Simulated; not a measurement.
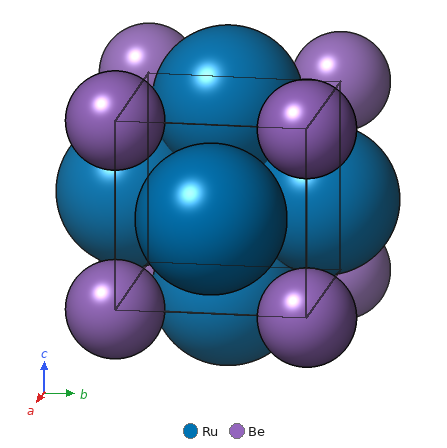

This space-filling model is shown slightly off an axis. The wireframe shows the conventional unit cell. Cell: a = 3.71 Å, b = 3.71 Å, c = 3.71 Å, α = 90.00°, β = 90.00°, γ = 90.00°.

Where the cell comes from: a generated cell, made by putting these elements into a known structure type (the compound may or may not exist in this form). No relaxation was applied. It went into a calculation with the program.

### What is this?

Formula: BeRu₃. The symmetry is that of Pm-3m (No. 221), on a primitive cubic lattice. This arrangement goes by the name Cu₃Au (L1₂) type. Content of the cell: 1 Be, 3 Ru (Z = 1). The neighbours of Ru are eight Ru and four Be in a cuboctahedral arrangement (about 2.6 Å to Ru, 2.6 Å to Be). Each Be atom has twelve Ru in a cuboctahedral arrangement at about 2.6 Å around it.

All computed values are from DFT, PAW plane waves, r2SCAN, spin-orbit. Settings: a 500 eV plane-wave basis, a 9×9×9 sampling of the Brillouin zone, Fermi-Dirac smearing of 0.13 eV, no moments seeded, so the run stays non-magnetic, spinor wavefunctions.

### What does the calculation say: metal or gapped?

A metal: bands cross the Fermi level.

### State the Bader charges by element.

Be +1.47 e; Ru -0.49 e.

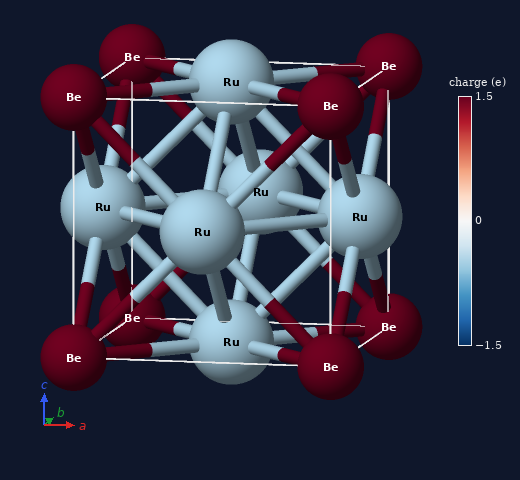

The atoms coloured by those charges. The run's cell of 4 atoms is drawn.

### Is this the optimised geometry for these settings?

No. All forces vanish to within 0.01 eV/Å. The pressure is -2.2 GPa, so the cell would contract.

The run behind this (4 atoms in its input) took 56 s of wall time on 2 threads (processor not recorded). The program was a development build.
